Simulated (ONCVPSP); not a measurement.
## Pseudopotential generation, with input and output: Eu

System: europium (Eu, Z = 63), core [Xe], reference valence 4f6 5d1 6s2, valence charge 9.
Method: ONCV potential, PBEsol, scalar-relativistic, made with ONCVPSP 4.0.1.

### Input file
```
# ATOM AND REFERENCE CONFIGURATION
# atsym  z   nc   nv     iexc    psfile
  Eu 63.00   11    3  -116133      upf
#
#   n    l    f
    1    0    2.00
    2    0    2.00
    2    1    6.00
    3    0    2.00
    3    1    6.00
    3    2   10.00
    4    0    2.00
    4    1    6.00
    4    2   10.00
    5    0    2.00
    5    1    6.00
    4    3    6.00
    5    2    1.00
    6    0    2.00
#
# PSEUDOPOTENTIAL AND OPTIMIZATION
# lmax
    3
#
#   l,   rc,      ep,       ncon, nbas, qcut
    0    3.25    0.00    4    7    2.50
    1    3.25    0.43    4    8    2.50
    2    3.20    0.00    4    8    5.20
    3    1.35    0.00    5   10   11.60
#
# LOCAL POTENTIAL
# lloc, lpopt,  rc(5),   dvloc0
    4    5    1.15    0.00
#
# VANDERBILT-KLEINMAN-BYLANDER PROJECTORs
# l, nproj, debl
    0    2    1.40
    1    1    1.80
    2    2    2.40
    3    1    2.60
#
# MODEL CORE CHARGE
# icmod, fcfact, rcfact
    3    5.50    1.35
#
# LOG DERIVATIVE ANALYSIS
# epsh1, epsh2, depsh
   -2.00    5.00    0.02
#
# OUTPUT GRID
# rlmax, drl
    6.00    0.01
#
# TEST CONFIGURATIONS
# ncnf
    4
# nvcnf
#   n    l    f
    3
    4    3    7.00
    5    2    0.00
    6    0    2.00
#
    3
    4    3    7.00
    5    2    0.00
    6    0    1.00
#
    3
    4    3    7.00
    5    2    0.00
    6    0    0.00
#
    4
    4    3    7.00
    5    2    0.00
    6    0    1.00
    6    1    1.00
#
```

Hardware: 1 CPU thread, shared host.

Command:
```bash
oncvpsp.x < Eu.dat > Eu.out
```

### Output (extracts)
```
ONCVPSP  (Optimized Norm-Conservinng Vanderbilt PSeudopotential)
scalar-relativistic version 4.0.1

#   n    l    f        energy (Ha)
    1    0    2.00    -1.7770946E+03
    2    0    2.00    -2.9204293E+02
    2    1    6.00    -2.6024708E+02
    3    0    2.00    -6.4481113E+01
    3    1    6.00    -5.4588095E+01
    3    2   10.00    -4.1356535E+01
    4    0    2.00    -1.2999863E+01
    4    1    6.00    -9.7400023E+00
    4    2   10.00    -5.1985801E+00
    5    0    2.00    -1.7730806E+00
    5    1    6.00    -9.7914746E-01
    4    3    6.00    -3.0867721E-01
    5    2    1.00    -9.7768253E-02
    6    0    2.00    -1.5004756E-01

Reference configufation results
  iterations    31
  all-electron total energy (Ha)   -1.08401779D+04

Begin loop to  construct optimized pseudo wave functions
and semi-local pseudopoentials for all angular momenta

   Wellstate for l =  0  n =  8
     eigenvalue =   1.2500
     asymptotic potential =   1.7500
     half-point radius =  5.9118

Calculating optimized projector #   1

 for l=   0

    Fraction of norm inside rc  0.315809
    Optimizing pswf for qcut=   2.50 a_B^-1,  ecut=   3.13 Ha
    Residual kinetic energy error=  1.04D-05 Ha
 ERROR pspot:  first pseudo wave function has node,          program will stop
 ERROR pspot: try changing psp parameters for this l
```

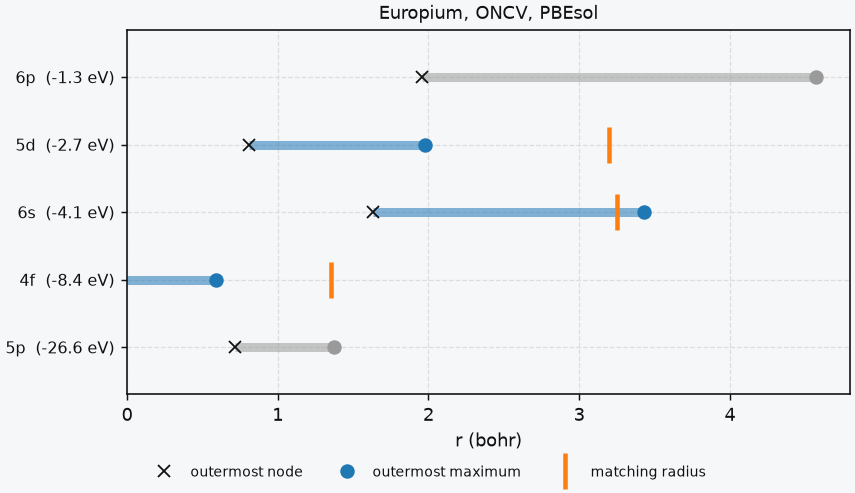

*Outer shells of the all-electron reference atom: each bar runs from the outermost node (or the nucleus) to the outermost maximum of u(r); the tick is the radius chosen for the pseudo-wave. Shells without a tick have no pseudo-wave of their own. Levels, nodes and maxima are from ld1.x, scalar-relativistic.*

- Radii against the shells: 4f: 1.35 bohr, outside the maximum; 6s: 3.25 bohr, between node and maximum; 5d: 3.20 bohr, outside the maximum.

### Outcome

- outcome: ended with an error
- wall time: 0.55 s

### What went wrong

The generator stopped with the message “ERROR pspot: first pseudo wave function has node, program will stop”. In words: the optimised pseudo-wave of the first projector has a node, so the radial equation cannot be inverted for a potential. It was at work on the s channel when it stopped.
